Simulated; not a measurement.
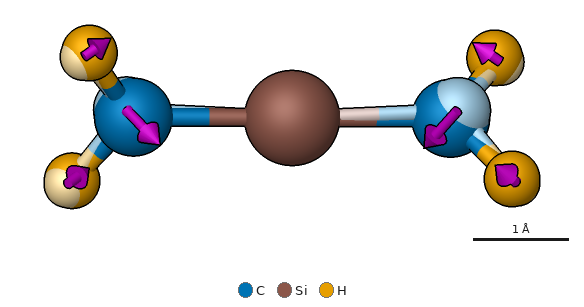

A relaxation of C2H4Si. The starting structure is drawn faded, the final one solid; purple arrows show the displacements, 5 times their true length. The two geometries are superimposed by the best rigid fit.

The picture is a ball-and-stick view, seen face on.

Level of theory: RKS PBE0-D4/def2-TZVP. (force threshold 0.005 eV/Å; at most 200 steps)

> What happened in the run?

After 4 accepted moves (5 points after the start) the energy has fallen by 19.2 kJ/mol. The largest force component goes from 1.5 to 0.004 eV/Å. The line search rejected the trial step at point 1 of the run, counted from 0. The largest moves after the best rigid fit, 0.13 Å, are those of C atoms. By element the largest moves are C 0.13 Å, H 0.08 Å. Si stays in place. Among the contacts that change: C–Si 1.752 → 1.686 Å. Bond angles that change, for instance: C–Si–C 174.5° → 179.8°, H–C–H 115.1° → 117.7°. Cost: 13 s on 2 threads of Arm Neoverse V1 (shared host).
